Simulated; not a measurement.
# From PBE to G0W0: SnC (honeycomb monolayer)

Wanted: the fundamental gap of SnC (honeycomb monolayer) with a many-body correction, and what it costs.

Main program and level: unnamed code; PBE, then G0W0 on it, plane waves, PAW.

## (1) Starting point

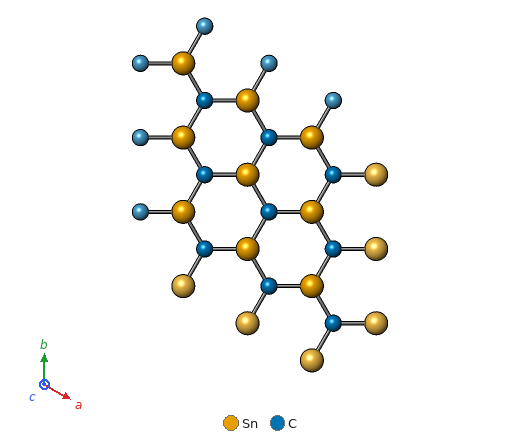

The starting structure, seen from above (tin orange, carbon blue). 3×3×1 cells are drawn. Some periodic images of atoms are drawn too.

The cell holds 2 atoms: 1 Sn and 1 C. Cell: a = 3.594 Å, b = 3.594 Å, c = 23.200 Å, α = 90.0°, β = 90.0°, γ = 120.0°. Vacuum lies along c.

As a file:

```cif
data_structure
_symmetry_space_group_name_H-M 'P 1'
_symmetry_Int_Tables_number 1
_cell_length_a 3.5943
_cell_length_b 3.5943
_cell_length_c 23.2000
_cell_angle_alpha 90.000
_cell_angle_beta 90.000
_cell_angle_gamma 120.000
_cell_volume 259.57
loop_
_atom_site_label
_atom_site_type_symbol
_atom_site_fract_x
_atom_site_fract_y
_atom_site_fract_z
_atom_site_occupancy
Sn1 Sn 0.33333 0.66667 0.49991 1
C2 C 0.66667 0.33333 0.50009 1
```

The structure was relaxed with PBE. The runs that relaxed it are not among those shown. The Coulomb interaction is cut off across the vacuum.

## (2) Bands along the symmetry lines

Levels along a band path, at the cheap level, show where the edges lie and whether the meshes to come will hold them.

This step: DFT, PBE, plane waves, PAW; PAW set soft_1.

Contents of input.yaml:

```yaml
crystal:
  lattice:
    - [3.5943017219, 0.0, 0.0]
    - [-1.7971508609, 3.1127566001, 0.0]
    - [0.0, 0.0, 23.2]
  atoms:
    - { symbol: Sn, position: [0.3333333333, 0.6666666667, 0.4999116501] }
    - { symbol: C, position: [0.6666666667, 0.3333333333, 0.5000883499] }
  periodic: [true, true, false]
kpoints:
  mp_grid: { grid: [6, 6, 1] }
  band_path:
    path:
      - [0, 0, 0]
      - [0.5, 0, 0]
      - [0.3333333333333, 0.3333333333333, 0]
      - [0, 0, 0]
    npoints: 10
hamiltonian:
  xc: pbe
  pseudopotentials: { kind: paw, paw: { folder: soft_1 } }
scf:
  occupations: { method: fermi_dirac, width: 0.02 }
  n_extra_bands: 4
output:
  eigenvalues: true
  write_density: true
  write_potential: true
  elf: true
  volumetric_format: npy
```

The run is started by

```console
$ dft run input.yaml --threads 4 --pin off --max-ram 17510MiB --backend cpu --events-out ev --progress --plain --runs-dir out
```

Numbers of over 12 decimals in the logs are rounded to 6 here.

Output:

```text
scf.n_extra_bands = 4 over 9 filled bands (N_el = 18.0): the run solves 13 bands
Engine: dft, aarch64-unknown-linux-gnu
Pseudopotentials: kind: paw
Pseudopotential: Sn, paw, valence charge 14, recommended cutoff 420 eV (normal), soft_1/Sn.paw
Pseudopotential: C, paw, valence charge 4, recommended cutoff 420 eV (normal), soft_1/C.paw
Functional definition: PBE
  parameter kappa = 0.804
  parameter beta = 0.066725
  exchange = pbe_x(kappa = kappa, mu = beta*pi^2/3)
  correlation = pbe_c(beta = beta)
Crystal: 2 atoms, lattice volume = 259.566 Å³
Basis set: ecut = 420 eV, 4985 PW (Γ)
Bands: 13, of which v1, the nominal top of the filled ones, is band 9 counted from 1 (8 counted from 0)
Symmetry: 6 space group operations
Space group: P3m1 (ITA 156), of the structure as read, at distance tolerance 6.4e-5 Å
k-points: 7 of 36 (time reversal used)
Non-local potential: Sn, projectors of the file, l = 0: 2, l = 1: 2, l = 2: 2, l = 3: 1
Non-local potential: C, projectors of the file, l = 0: 2, l = 1: 2, l = 2: 1
PAW form: soft (Blöchl's): semilocal exchange-correlation on the pseudo side does not see the compensation charge
PAW one-centre angular grid: Sn, 590 points (default); XC on 64 Gauss nodes
PAW one-centre angular grid: C, 110 points (default); XC on 64 Gauss nodes
Initial density: superposition of atomic densities (neutral atoms: chi_scale 0, normalization atom)
Initial wavefunctions: pseudopotential atomic-orbital guess
Functional: x = pbe(κ = 0.804, μ = 0.219515), c = pbe(β = 0.066725)
SCF iter   1: F=—  HF=-6275.109251 eV  |F-HF|=—  |Δ(HF+E_count)|=         —  Δρ=4.63e-2  dr2=9.90e0  ethr=3.10e-3  ⟨swp⟩=11.4  Hψ=858  notcnv=0
preconditioner: auto → none  [insulator: Δε(μ)=2.093 eV  Ē_g=18.686 eV  σ=0.020 eV  W_gap=1.00  n_scr=12 (ndim 8)  ℏωp=9.8 eV  f_vac=0.771  D(μ)=0.00/eV (n_scr^D=0)  ε∞_Penn≈1.3]
SCF iter   2: F=—  HF=-6273.658456 eV  |F-HF|=—  |Δ(HF+E_count)|=    1.45e0  Δρ=3.57e-2  dr2=4.37e0  ethr=3.10e-3  ⟨swp⟩=5.4  Hψ=351  notcnv=0
SCF iter   3: F=—  HF=-6272.578915 eV  |F-HF|=—  |Δ(HF+E_count)|=    1.08e0  Δρ=6.62e-3  dr2=7.67e-2  ethr=3.10e-3  ⟨swp⟩=4.3  Hψ=261  notcnv=0
SCF iter   4: F=—  HF=-6272.579727 eV  |F-HF|=—  |Δ(HF+E_count)|=   8.12e-4  Δρ=2.77e-3  dr2=3.13e-2  ethr=4.26e-4  ⟨swp⟩=5.6  Hψ=277  notcnv=0
SCF iter   5: F=—  HF=-6272.573127 eV  |F-HF|=—  |Δ(HF+E_count)|=   6.60e-3  Δρ=1.06e-3  dr2=7.00e-3  ethr=1.74e-4  ⟨swp⟩=6.4  Hψ=276  notcnv=0
SCF iter   6: F=—  HF=-6272.571617 eV  |F-HF|=—  |Δ(HF+E_count)|=   1.51e-3  Δρ=5.92e-4  dr2=8.39e-4  ethr=3.89e-5  ⟨swp⟩=6.4  Hψ=289  notcnv=0  defer=1
SCF iter   7: F=—  HF=-6272.571384 eV  |F-HF|=—  |Δ(HF+E_count)|=   2.33e-4  Δρ=1.85e-4  dr2=7.63e-5  ethr=4.66e-6  ⟨swp⟩=3.7  Hψ=188  notcnv=0
SCF iter   8: F=—  HF=-6272.571377 eV  |F-HF|=—  |Δ(HF+E_count)|=   7.21e-6  Δρ=3.55e-5  dr2=3.07e-6  ethr=4.24e-7  ⟨swp⟩=3.1  Hψ=165  notcnv=0
SCF iter   9: F=—  HF=-6272.571377 eV  |F-HF|=—  |Δ(HF+E_count)|=   6.45e-7  Δρ=8.43e-6  dr2=1.69e-7  ethr=1.71e-8  ⟨swp⟩=2.7  Hψ=186  notcnv=0
SCF iter  10: F=-6272.571377 eV  HF=-6272.571377 eV  |F-HF|=2.62e-9  |Δ(HF+E_count)|=   4.10e-8  Δρ=1.22e-6  dr2=4.57e-9  ethr=5.56e-10  ⟨swp⟩=7.9  Hψ=491  notcnv=0
SCF 1 converged in 10 iterations: F = -6272.571377 eV  dr2 = 4.57e-9
  greatest PAW one-centre occupation: 0.992 electrons in one spin orbital (limit 2), on the Sn atom at site 0 (counted from 0), in its partial waves of l = 2
NSCF: frozen V_eff on 31 k-points
WARN: The output density's exchange-correlation potential varies sharply where the density is thin. Do not read a vacuum level from v_tot or v_xc, or from such a field of the output density. On a cell that repeats whose density bears no net charge and no dipole along the vacuum's axis use v_es (v_loc + v_h of the components); under efield.dipole_correction with no amplitude use v_es + v_field, which holds any externa [...]
SCF converged after 10 iterations
Free energy (F): -6272.571377 eV
Harris-Foulkes:  -6272.571377 eV  (|F-HF|=2.62e-9)
Internal energy: -6272.571377 eV  (E = F + TS)
E sigma→0 (E₀):  -6272.571377 eV
Fermi energy:    -4.063572 eV
--- Per-component energies (eV) ---
  E_band       = -332.675721
  E_kinetic    = 251.170003
  E_local      = -14744.260003  (includes V_loc(G=0)·N_el)
  E_nonlocal   = 168.813780
  E_hartree    = 7230.015629
  E_xc         = -170.539359
  E_vxc        = -135.175488  (∫ρ·V_xc dr)
  E_paw        = -4470.767175  (= ΣΔE_a)
  E_vpaw       = -333.255148  (= ΣTr[D̂ρ^β])
  E_aug_tail   = 0.000323  (compensation charges beyond the density's cutoff)
  E_ewald      = 5462.995425
  E_smearing   = -0.000000  (= −TS)
  E_closure    = -0.000000  (closes the sum)
  Σ components = -6272.571377   (vs F -6272.571377, Δ=0.00e0)
--- Band table (eV; the first three rows and the last of 7) ---
  k-point 0: bands = [... 5 lower, -16.8628, -7.4936, -5.2041, -5.2041, -3.6087, -0.6070 (-0.6104°), -0.5626, 0.5953]
  k-point 1: bands = [... 5 lower, -16.5117, -7.3473, -7.0952, -5.7892, -2.3234, -0.4045 (-0.4054°), -0.1115, 0.7749]
  k-point 2: bands = [... 5 lower, -15.5080, -10.1496, -6.7089, -6.0158, -1.7642, -1.1950, 0.6249, 1.5529]
  k-point 6: bands = [... 5 lower, -14.0406, -11.6765, -9.1467, -4.5324, -2.4953, 0.6019, 1.8476, 2.7182]
  ° read free of the cell's end (the report's vacuum.weakly_bound_levels)
```

The job ended after 2.3 s (4 threads of Arm Neoverse V1, shared host; peak memory 0.43 GiB; 8.2 s of CPU time).

This step gave:

| Item | Value |
| --- | --- |
| filled bands | 9 |
| gap | 0.9237 eV |
| valence top at | K |
| conduction bottom at | Γ |
| least direct gap | 1.595 eV |
| cell height | 23.2 Å |
| thickness between outer atoms | 0.004099 Å |
| ionisation potential (top face) | 4.539 eV |
| electron affinity (top face) | 3.615 eV |

The gap is indirect, with the least direct gap 0.67 eV higher.

The electronic bands at the labelled points (eV, zero at the top of the highest nominally filled band):

| point | band 6 | band 7 | band 8 | band 9 | band 10 | band 11 | band 12 | band 13 |
| --- | --- | --- | --- | --- | --- | --- | --- | --- |
| Γ | -12.33 | -2.96 | -0.67 | -0.67 | 0.92 | 3.93 | 3.97 | 5.13 |
| M | -10.03 | -7.24 | -2.56 | -0.55 | 2.22 | 2.70 | 6.39 | 7.29 |
| K | -9.51 | -7.14 | -4.61 | 0.00 | 2.04 | 5.13 | 6.38 | 7.25 |
| Γ | -12.33 | -2.96 | -0.67 | -0.67 | 0.92 | 3.93 | 3.97 | 5.13 |

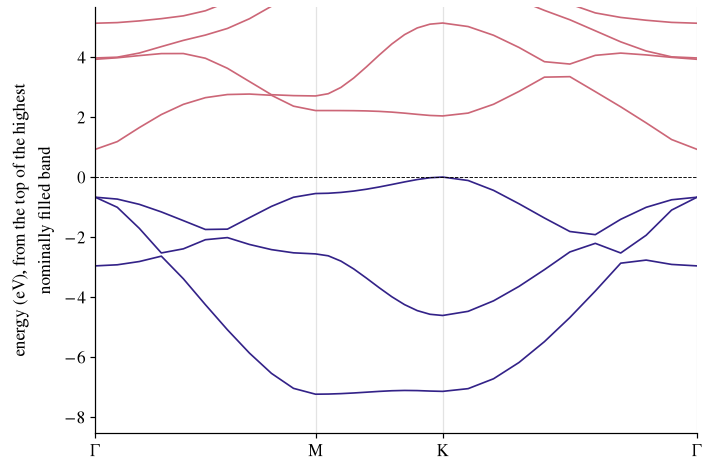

Electronic bands along the path; lines of filled and empty bands in two colours.

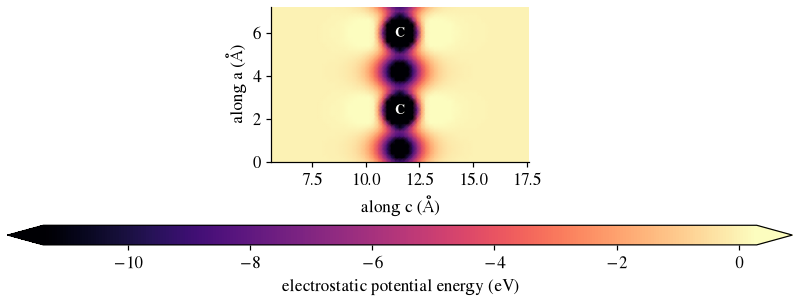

Electrostatic potential energy in the ca plane at fractional y = 0.333, with atoms of C within 0.2 Å of it. With pseudopotentials it is smooth inside the atoms' cores, unlike the true potential. The far vacuum is left out of the map.

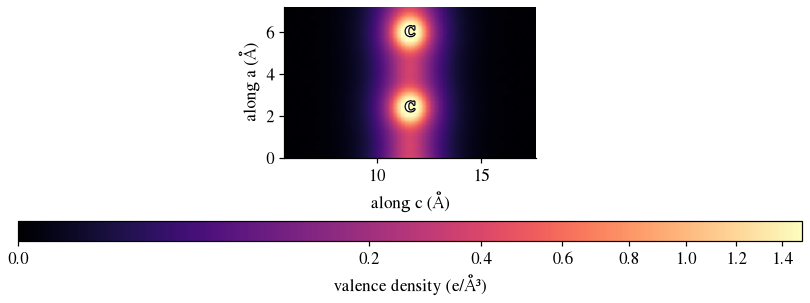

Valence density in the ca plane at fractional y = 0.333, with atoms of C within 0.2 Å of it. It is the smooth field of the valence electrons, not physical close to the nuclei. The colour scale is stretched toward low values. The far vacuum is left out of the map.

## (3) One-shot GW

G0W0 replaces the xc potential by the self-energy, built once from these orbitals. Only a window of levels is corrected, while the sums run over the empty bands that the input names. This step takes PAW set soft_1 files.

This step: G0W0 on PBE, plane waves, PAW; PAW set soft_1.

input.yaml, the sections that differ from step 2:

```yaml
kpoints:
  mp_grid: { grid: [6, 6, 1] }
scf:
  occupations: { method: fixed }
  convergence: { dr2_threshold: 1.0e-10 }
gw:
  n_empty_bands: 503
  ecut_chi: 90.0
  qp_bands: [v2, c2]
  qp_kpoints: band_edges
  screening: { model: contour_deformation }
# crystal, hamiltonian: as in step 2
# output: removed
```

Output:

```text
[...]
Crystal: 2 atoms, lattice volume = 259.566 Å³
Basis set: ecut = 420 eV, 4985 PW (Γ)
Bands: 13, of which v1, the nominal top of the filled ones, is band 9 counted from 1 (8 counted from 0)
Symmetry: 6 space group operations
[...]
k-points: 7 of 36 (time reversal used)
[...]
SCF iter   1: F=—  HF=-6275.108720 eV  |F-HF|=—  |Δ(HF+E_count)|=         —  Δρ=4.63e-2  dr2=9.90e0  ethr=3.10e-3  ⟨swp⟩=7.4  Hψ=604  notcnv=0  defer=14
[...]
SCF iter  12: F=-6272.571377 eV  HF=-6272.571377 eV  |F-HF|=3.18e-11  |Δ(HF+E_count)|=  1.18e-10  Δρ=1.08e-7  dr2=4.14e-11  ethr=1.00e-12  ⟨swp⟩=12.0  Hψ=555  notcnv=0
SCF 1 converged in 12 iterations: F = -6272.571377 eV  dr2 = 4.14e-11
[...]
NSCF: frozen V_eff on 7 k-points
G₀W₀ screening: q 1/7
[... further progress lines ...]
SCF converged after 12 iterations
Free energy (F): -6272.571377 eV
[...]
Internal energy: -6272.571377 eV  (E = F + TS)
E sigma→0 (E₀):  -6272.571377 eV
Fermi energy:    -4.532275 eV
[...]
--- Band table (eV; the first three rows and the last of 7) ---
  k-point 0: bands = [... 5 lower, -16.8627, -7.4935, -5.2041, -5.2041, -3.6086, -0.6070 (-0.6104°), -0.5626, 0.5953]
  k-point 1: bands = [... 5 lower, -16.5116, -7.3473, -7.0951, -5.7891, -2.3233, -0.4045 (-0.4054°), -0.1115, 0.7749]
  k-point 2: bands = [... 5 lower, -15.5079, -10.1495, -6.7089, -6.0157, -1.7641, -1.1949, 0.6249, 1.5528]
  k-point 6: bands = [... 5 lower, -14.0405, -11.6764, -9.1466, -4.5323, -2.4952, 0.6020, 1.8477, 2.7182]
  ° read free of the cell's end (the report's vacuum.weakly_bound_levels)
--- G₀W₀: contour deformation, 7 samples at zero and on the imaginary axis and 2 off it, 36 q-points, 503 empty bands' worth ---
  eigenvalues of the whole cell's RPA ε∞ on this k-mesh (on a slab, of 1 + 4πα/V) = 1.1197, 3.4288, 3.4288; static W/v taken at q = 0 is 0.524331
  gw.qp_kpoints: band_edges: 6 of 7 stored k-points solved, in 1 pass; an edge of the gap read off the rows below is read off those points alone
    valence top: of the k-points left out ik 5 came nearest to being solved in a further pass, in band 9 (counted from 1, as in the quasiparticle table): it holds the edge there only if its correction is more favourable than any solved in that band by at least 0.633 eV; those differ by 0.168 eV
    conduction bottom: of the k-points left out ik 5 came nearest to being solved in a further pass, in band 10 (counted from 1, as in the quasiparticle table): it holds the edge there only if its correction is more favourable than any solved in that band by at least 1.290 eV; those differ by 0.306 eV
    ik  band        ε_KS         Σx   Σc(E_QP)       V_xc       Z   E_QP_lin       E_QP  E_QP is
     0     8     -5.2041   -18.6677     1.6364   -16.5864  0.6983    -5.6592    -5.6490  root
     0     9     -5.2041   -18.6677     1.6364   -16.5864  0.6983    -5.6592    -5.6490  root
     0    10     -3.6086   -10.1190    -3.3508   -14.0689  0.7175    -2.9897    -3.0095  root
     0    11     -0.6070    -1.7802    -1.8670    -3.7822  0.8204    -0.4713    -0.4720  root
     1     8     -7.0951   -14.4680     2.7685   -11.1075  0.6185    -7.7243    -7.6871  root
     1     9     -5.7891   -18.3358     1.8327   -16.0208  0.6931    -6.2844    -6.2713  root
     1    10     -2.3233    -8.8756    -3.4451   -12.8722  0.7109    -1.7538    -1.7718  root
     1    11     -0.4045    -3.6866    -2.8622    -6.8798  0.7382    -0.0640    -0.0734  root
     2     8     -6.7089   -17.9894     2.1960   -15.2692  0.6815    -7.2509    -7.2330  root
     2     9     -6.0157   -14.4506     2.0952   -11.7560  0.6600    -6.6430    -6.6150  root
     2    10     -1.7641    -8.8947    -3.8899   -13.3643  0.7103    -1.1635    -1.1845  root
     2    11     -1.1949    -7.0248    -3.7180   -11.1797  0.6849    -0.7458    -0.7580  root
     3     8     -7.0942   -17.8638     2.3505   -14.9773  0.6770    -7.6498    -7.6301  root
     3     9     -5.0818   -14.9339     1.6597   -12.7506  0.6760    -5.6218    -5.6054  root
     3    10     -2.3156    -6.8114    -3.2336   -10.3641  0.7176    -1.9912    -1.9965  root
     3    11     -1.8290    -9.2404    -3.9174   -13.7413  0.7144    -1.2245    -1.2454  root
     4     8     -7.0291   -17.6291     2.2284   -14.8589  0.6753    -7.5903    -7.5708  root
     4     9     -6.3475   -14.4283     2.2971   -11.5239  0.6492    -6.9863    -6.9549  root
     4    10     -1.1859    -7.7351    -3.8077   -12.0849  0.6963    -0.6245    -0.6439  root
     4    11     -0.7655    -6.6666    -3.8642   -10.9862  0.6756    -0.2940    -0.3101  root
     6     8     -9.1466   -16.9430     3.1608   -13.2286  0.6259    -9.7293    -9.7003  root
     6     9     -4.5323   -15.4065     1.4269   -13.5400  0.6779    -4.9822    -4.9719  root
     6    10     -2.4952    -6.8316    -3.2775   -10.4020  0.7201    -2.1979    -2.2023  root
     6    11      0.6020    -8.7067    -5.0967   -14.4555  0.6371     1.2901     1.2540  root
```

Wall time 3.5 min (4 threads); peak memory 4.3 GiB; 14 min of CPU time.

This step gave:

```yaml
bands_summed: 512
plane_waves_in_the_screening_matrix: 497
q_points_in_the_mesh: 36
g0w0_gap_on_the_mesh: 1.962 eV
k_of_the_valence_top: 0.3333, 0.3333, 0
k_of_the_conduction_bottom: 0, 0, 0
starting_gap_on_the_mesh: 0.9237 eV
z_at_the_valence_top: 0.6779
z_at_the_conduction_bottom: 0.7175
least_direct_g0w0_gap_on_the_computed_points: 2.639 eV
```

The gap on the mesh goes from 0.92 eV to 1.96 eV, a correction of +1.04 eV. Between the two edge states, bare exchange in place of the xc potential would open the gap by 5.82 eV, and correlation takes back 4.78 eV.

(Continued in part 2 of 2.)

[Paths, hosts, dates, memory and timing lines, banners, echoed tables and standing remarks are left out of the program output.]

[Logs are printed without paths, hosts, clocks, repeated set-up lines and the standing remarks that a program may print on its own settings, such as how far it seeks lower states.]

[Runs of the session that timed out or met a known fault of the program may be left out.]

[Cells called generated may have been cut or substituted from an entry of the Crystallography Open Database or the Materials Project.]

[Hosts, paths, dates, database ids (printed as entryN), source tags and the programs' standing remarks are cut or masked in the printed files.]
